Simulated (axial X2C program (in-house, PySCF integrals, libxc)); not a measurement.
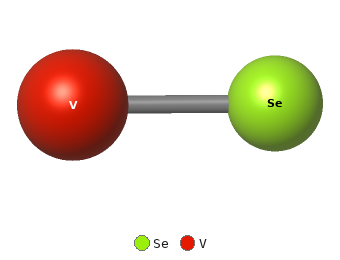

Fig. 1: The molecule at the reference distance of 2.249 Å.

Relativistic diatomic calculation for SeV⁻

- system: SeV⁻, single determinant with M_S = 1 and |Λ| = 0.
- method: r2SCAN, spin-free X2C-1e, Se dyall-acv3z, V dyall-acv3z (cores contracted) (axial X2C program (in-house, PySCF integrals, libxc))

### Summary

```
                    quantity                                                                  value
                     outcome                              converged; a filled level lies above zero
              bond length rₑ                                                                2.238 Å
                          ωₑ                                                             361.7 cm⁻¹
       energy at the minimum                                                    −3379.24919 hartree
   depth below the fragments                                                                3.10 eV
largest ⟨S²⟩ along the curve                                                                   3.00
                    hardware  1 thread of AMD EPYC (Zen 3), 24 GiB of memory available, shared host
                   wall time                                                                   15 s
                 peak memory                                                                0.8 GiB
```

### Notes

The highest filled level (r2SCAN, up to 0.67 eV) lies above zero. That is common for anions, where the functional's self-interaction leaves the outer electrons unbound; only the finite basis holds them, so such levels depend on it. ⟨S²⟩ reaches 3.00 where a pure state of this multiplicity has 2.00, so the determinant is spin-contaminated. Limits: 5 of the 10 points asked for were kept.

### Input
```
{"zs": [34, 23], "q": -1, "bas": ["dyall-acv3z", "dyall-acv3z"], "levels": ["PBE0", "HF", "r2SCAN"], "cc": true, "r0": 2.19, "thr": -2.0, "nmax": 90, "npts": 10, "nst": 2, "ntry": 6}
```

The line is the task of a batch: nuclear charges, charge, bases, the levels to run, a first guess of the distance and further settings. This report covers r2SCAN without spin-orbit coupling. The log is that of the reference distance 2.249 Å.

Launched within a batch (the task file carries these settings):
```bash
python <driver script> task.json out
```

### Output
```
spin-free X2C-1e  r2SCAN
basis functions 243  fitting functions 1336  grid points 5803
iter        total energy     max residual
   1      -3379.244849001     7.44e-02
   2      -3379.246416372     1.89e-02
   3      -3379.248380925     3.29e-02
   4      -3379.249045985     2.86e-03
   5      -3379.249093751     4.44e-03
   6      -3379.249148552     1.23e-03
   7      -3379.249152122     1.86e-04
   8      -3379.249153097     3.34e-04
   9      -3379.249153342     5.95e-05
  10      -3379.249153374     2.86e-05
  11      -3379.249153387     2.34e-05
  12      -3379.249153390     4.19e-06
converged
one-electron -5062.30637480  Coulomb 1633.53408728  exact exchange 0.00000000  xc functional -134.47712329  nuclear repulsion 184.00025742
```

### The points of the curve

| R (Å) | E (hartree) | dipole (D; origin at the first atom, positive when the second is positive) | highest filled (eV) | lowest empty (eV) |
| --- | --- | --- | --- | --- |
| 2.114 | −3379.244150 | −8.23 | 0.67 | 1.21 |
| 2.182 | −3379.248249 | −8.02 | 0.62 | 1.18 |
| 2.249 | −3379.249153 | −7.81 | 0.57 | 1.11 |
| 2.328 | −3379.247222 | −7.60 | 0.52 | 1.01 |
| 2.406 | −3379.243009 | −7.41 | 0.46 | 0.91 |

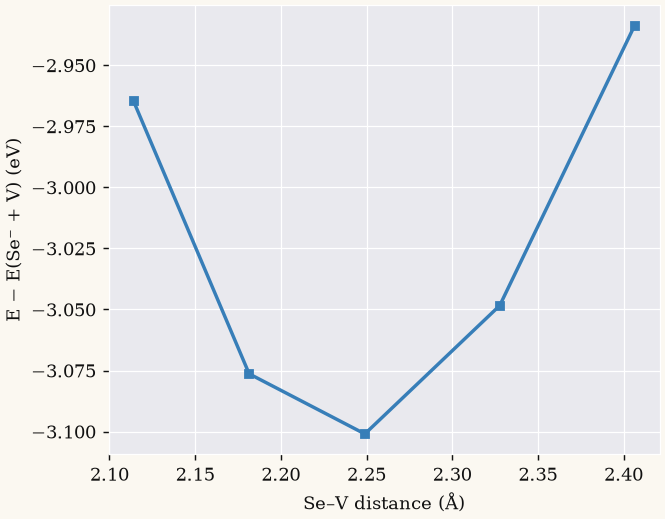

Fig. 2: Energy at 5 bond lengths, for one set of occupations held fixed; the line joins the points. A polynomial of degree 3 through 5 points gives rₑ = 2.238 Å, ωₑ = 361.7 cm⁻¹ and Bₑ = 0.1082 cm⁻¹. The minimum lies 3.10 eV below Se⁻ + V, each computed as one determinant at the same level.

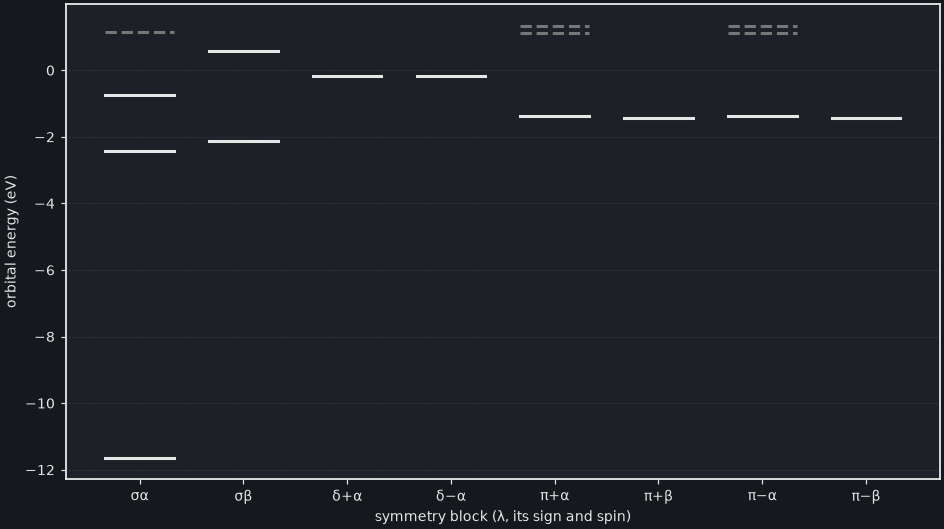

Fig. 3: Orbital energies near the frontier at 2.25 Å, filled (solid) and empty (dashed); a label such as π−α means λ = −1 and α spin. The highest filled orbital (σβ; 53 % V s, 33 % V p) lies at 0.57 eV, the lowest empty one (π+α; 67 % V d, 17 % Se p) at 1.11 eV. A filled level above zero is held only by the finite basis .
